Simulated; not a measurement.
# PbSe2: how the settings move a single-point run

How sensitive is a single-point run of PbSe2 to its settings? A reference run comes first, then two runs with altered input. The cell is built on a prototype (CdCl2 type) and needn't be the phase found in nature.

Computed with an electronic-structure code (reference: DFT, PBEsol, plane waves, PAW, unless a step's input says otherwise).

2 further runs of the same task are left out: 2 that didn't finish.

## Step 1: The system as given

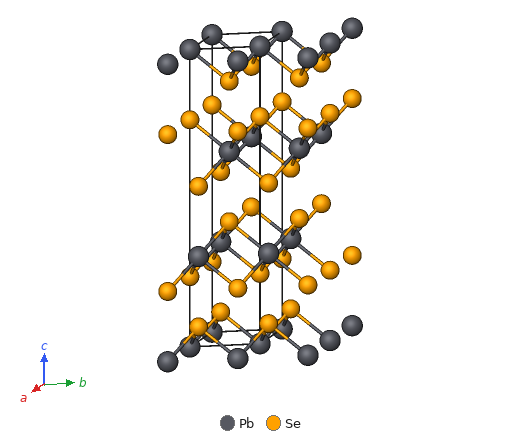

The starting structure, seen slightly off an axis (lead dark grey, selenium orange). 2×2×1 cells are drawn. Atoms on the faces are drawn again on the opposite ones. The cell drawn here is the conventional one.

Structure file:

```
Pb Se
1.0
     2.01505    1.16339    5.71372
    -2.01505    1.16339    5.71372
     0.00000   -2.32678    5.71372
Pb Se
1 2
Cartesian
  0.0000 0.0000 0.0000
  0.0000 0.0000 4.0500
  0.0000 0.0000 13.0911
```

## Step 2: Reference

input.yaml reads:

```yaml
crystal:
  lattice:
    - [2.0150468105, 1.1633878185, 5.7137171054]
    - [-2.0150468105, 1.1633878185, 5.7137171054]
    - [0.0, -2.3267756369, 5.7137171054]
  atoms:
    - { symbol: Pb, position: [0.0, 0.0, 0.0] }
    - { symbol: Se, position: [0.2362761241, 0.2362761241, 0.2362761241] }
    - { symbol: Se, position: [0.7637238759, 0.7637238759, 0.7637238759] }
kpoints:
  mp_grid: { grid: [6, 6, 6] }
hamiltonian:
  xc: pbesol
scf:
  occupations: { method: fermi_dirac, width: 0.02 }
  n_extra_bands: 4
output:
  forces: true
  stress: true
  eigenvalues: true
```

Command:

```
$ dft run input.yaml --threads 4 --pin off --max-ram 3686MiB --backend cpu --events-out ev --progress --plain --runs-dir out
```

Excerpt of the output:

```text
[...]
Basis set: ecut = 420 eV, 1585 PW (Γ), FFT grids on a1−a3, a2−a3, a3, exchange–correlation on 54×54×90 points (8 copies of the dense FFT grid, shifted against one another)
[...]
k-points: 32 of 216
[...]
SCF iter   1: F=—  HF=-22603.491046 eV  |F-HF|=—  |Δ(HF+E_count)|=         —  Δρ=2.70e-3  dr2=6.17e-3  ethr=1.77e-3  ⟨swp⟩=6.6  Hψ=3632  notcnv=0
preconditioner: auto → LDOS  [metal: Δε(μ)=0.018 eV  Ē_g=13.177 eV  σ=0.020 eV  W_gap=0.22  n_scr=22 (ndim 8)  ℏωp=21.1 eV  f_vac=0.044  D(μ)=3.32/eV (n_scr^D=28)  β→1.0]
SCF iter   2: F=—  HF=-22603.488626 eV  |F-HF|=—  |Δ(HF+E_count)|=   2.42e-3  Δρ=8.01e-4  dr2=3.89e-4  ethr=1.34e-5  ⟨swp⟩=2.0  Hψ=1985  notcnv=0
[...]
SCF iter   5: F=—  HF=-22603.488513 eV  |F-HF|=—  |Δ(HF+E_count)|=   9.40e-6  Δρ=3.44e-5  dr2=1.48e-6  ethr=4.95e-8  ⟨swp⟩=2.0  Hψ=1282  notcnv=0
SCF iter   6: F=-22603.488513 eV  HF=-22603.488513 eV  |F-HF|=1.52e-8  |Δ(HF+E_count)|=   2.54e-7  Δρ=8.21e-6  dr2=7.07e-8  ethr=2.17e-10  ⟨swp⟩=3.1  Hψ=3618  notcnv=0
[...]
SCF converged after 6 iterations
Free energy (F): -22603.488513 eV
[...]
E sigma→0 (E₀):  -22603.486583 eV
[...]
Fermi energy:    8.282504 eV
[...]
  P = ⅓ Tr σ = -0.5342 GPa (-5.342 kbar)
[...]
```

It took 4.9 s on 4 threads of an x86-64 CPU, shared host; peak memory 0.44 GiB.

## Step 3: Changing settings: ecutwfc 750

input.yaml: that of step 2 with these lines changed.

```diff
@@ -20 +20,3 @@
   eigenvalues: true
+basis:
+  ecutwfc: 750
```

Command:

```
$ dft run input.yaml --threads 4 --pin off --max-ram 3686MiB --backend cpu --events-out ev --progress --plain --runs-dir out
```

The program printed, cut to the lines that bear on the results:

```text
Warning: RAYON_NUM_THREADS=4 ignored (pool sized by the plan → 4); use --threads N
[...]
scf.n_extra_bands = 4 over 23 filled bands (N_el = 46.0): the run solves 27 bands
[...]
Pseudopotentials: kind: paw
Pseudopotential: Pb, paw, valence charge 14, recommended cutoff 420 eV (normal), Pb.paw
Pseudopotential: Se, paw, valence charge 16, recommended cutoff 420 eV (normal), Se.paw
Functional definition: PBEsol
[...]
Crystal: 3 atoms, lattice volume = 80.367 Å³
Basis set: ecut = 750 eV, 3721 PW (Γ), FFT grids on a1−a3, a2−a3, a3, exchange–correlation on 72×72×120 points (8 copies of the dense FFT grid, shifted against one another)
Bands: 27, of which v1, the nominal top of the filled ones, is band 23 counted from 1 (22 counted from 0)
Symmetry: 12 space group operations
Space group: R-3m (ITA 166), of the structure as read, at distance tolerance 4.3e-5 Å
k-points: 32 of 216
[...]
SCF iter   1: F=—  HF=-22603.493147 eV  |F-HF|=—  |Δ(HF+E_count)|=         —  Δρ=2.74e-3  dr2=6.20e-3  ethr=1.77e-3  ⟨swp⟩=6.6  Hψ=3652  notcnv=0
[...]
SCF iter   6: F=-22603.490591 eV  HF=-22603.490591 eV  |F-HF|=4.62e-8  |Δ(HF+E_count)|=   5.58e-7  Δρ=9.34e-6  dr2=9.80e-8  ethr=2.17e-10  ⟨swp⟩=3.8  Hψ=3948  notcnv=0
[...]
SCF converged after 6 iterations
Free energy (F): -22603.490591 eV
[...]
E sigma→0 (E₀):  -22603.488660 eV
Entropy (-TS):   -0.003862 eV (-1.287 meV/atom)
Fermi energy:    8.282341 eV
[...]
--- Forces (eV/Å), atoms counted from 1 ---
  atom   1  Pb    -0.00000000     0.00000000     0.00000000
  atom   2  Se     0.00000000    -0.00000000    -0.24482768
  atom   3  Se    -0.00000000     0.00000000     0.24482768
[...]
--- Stress (GPa, compression-positive) ---
       -0.379822       0.000000       0.000000
        0.000000      -0.379822      -0.000000
        0.000000      -0.000000      -0.855562
  P = ⅓ Tr σ = -0.5384 GPa (-5.384 kbar)
--- Band table (eV; the first three rows and the last of 32) ---
  k-point 0: bands = ["-38.9498", "-38.9493", "-38.9448", "-38.9448", "-38.9433", "-38.9433", "-38.9262", "-38.9262", "-38.9260", "-38.9260", "-8.2147", "-8.2147", "-8.1687", "-8.1353", "-8.1353", "-5.5446", "-3.5735", "0.9398", "7.4427", "7.4427", "7.5589", "7.6375", "7.6375", "7.9715", [...]
[...]
```

Wall time 7.6 s (4 threads of an x86-64 CPU, shared host); peak memory 0.58 GiB.

Changing the cutoff moves the energy by -0.7 meV/atom. More plane waves (750 against 420 eV) lower the energy, so the reference carries about that much basis error. Cost: 7.6 s against 4.9 s.

## Step 4: Changed: xc lda

input.yaml: that of step 2 with these lines changed.

```diff
@@ -12,3 +12,3 @@
 hamiltonian:
-  xc: pbesol
+  xc: lda
 scf:
```

Command:

```
$ dft run input.yaml --threads 4 --pin off --max-ram 3686MiB --backend cpu --events-out ev --progress --plain --runs-dir out
```

The program printed, cut to the lines that bear on the results:

```text
Warning: RAYON_NUM_THREADS=4 ignored (pool sized by the plan → 4); use --threads N
[...]
scf.n_extra_bands = 4 over 23 filled bands (N_el = 46.0): the run solves 27 bands
[...]
Pseudopotentials: kind: paw
Pseudopotential: Pb, paw, valence charge 14, recommended cutoff 420 eV (normal), Pb.paw
Pseudopotential: Se, paw, valence charge 16, recommended cutoff 420 eV (normal), Se.paw
Functional definition: SPW92
[...]
Crystal: 3 atoms, lattice volume = 80.367 Å³
Basis set: ecut = 420 eV, 1585 PW (Γ), FFT grids on a1−a3, a2−a3, a3
Bands: 27, of which v1, the nominal top of the filled ones, is band 23 counted from 1 (22 counted from 0)
Symmetry: 12 space group operations
Space group: R-3m (ITA 166), of the structure as read, at distance tolerance 4.3e-5 Å
k-points: 32 of 216
[...]
SCF iter   1: F=—  HF=-22368.987317 eV  |F-HF|=—  |Δ(HF+E_count)|=         —  Δρ=4.96e-3  dr2=9.76e-3  ethr=1.77e-3  ⟨swp⟩=6.7  Hψ=3605  notcnv=0
[...]
SCF iter   6: F=-22368.983869 eV  HF=-22368.983869 eV  |F-HF|=5.44e-9  |Δ(HF+E_count)|=   4.79e-7  Δρ=7.00e-6  dr2=3.51e-8  ethr=2.17e-10  ⟨swp⟩=3.0  Hψ=4012  notcnv=0
[...]
SCF converged after 6 iterations
Free energy (F): -22368.983869 eV
[...]
E sigma→0 (E₀):  -22368.981566 eV
Entropy (-TS):   -0.004607 eV (-1.536 meV/atom)
Fermi energy:    8.096361 eV
[...]
--- Forces (eV/Å), atoms counted from 1 ---
  atom   1  Pb     0.00000000     0.00000000     0.00000000
  atom   2  Se     0.00000000    -0.00000000    -0.21221021
  atom   3  Se    -0.00000000     0.00000000     0.21221021
[...]
--- Stress (GPa, compression-positive) ---
       -1.821153       0.000000       0.000000
        0.000000      -1.821153      -0.000000
        0.000000      -0.000000      -2.517685
  P = ⅓ Tr σ = -2.0533 GPa (-20.533 kbar)
--- Band table (eV; the first three rows and the last of 32) ---
[... band rows left out ...]
[...]
```

Wall time 3.9 s (4 threads of an x86-64 CPU, shared host); peak memory 0.42 GiB.

A change of functional puts the total energy on another scale; the pressure goes from -0.5 to -2.1 GPa and the largest force goes from 0.25 to 0.21 eV/Å. At this fixed cell a lower pressure means that this functional prefers a smaller volume than the reference.

## Step 5: Comparison

| run | ending | energy change | pressure (GPa) | gap (eV) | force (eV/Å) | cycles | time |
| --- | --- | --- | --- | --- | --- | --- | --- |
| reference | converged | 0 | -0.5 | 0.00 | 0.25 | 6 | 4.9 s |
| 1: ecutwfc 750 | converged | -0.7 meV/atom | -0.5 | 0.00 | 0.24 | 6 | 7.6 s |
| 2: xc lda | converged | not comparable | -2.1 | 0.00 | 0.21 | 6 | 3.9 s |

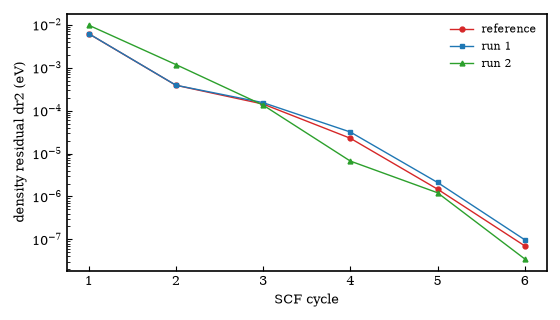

Residual by cycle in the longest SCF loop of each run; runs are numbered as in the table.

«ecutwfc 750» moves the energy by -0.7 meV/atom. The pressure spans -2.1 to -0.5 GPa over the reference and the converged variants. Semilocal functionals close small gaps, so the missing gap need not be the real solid's.
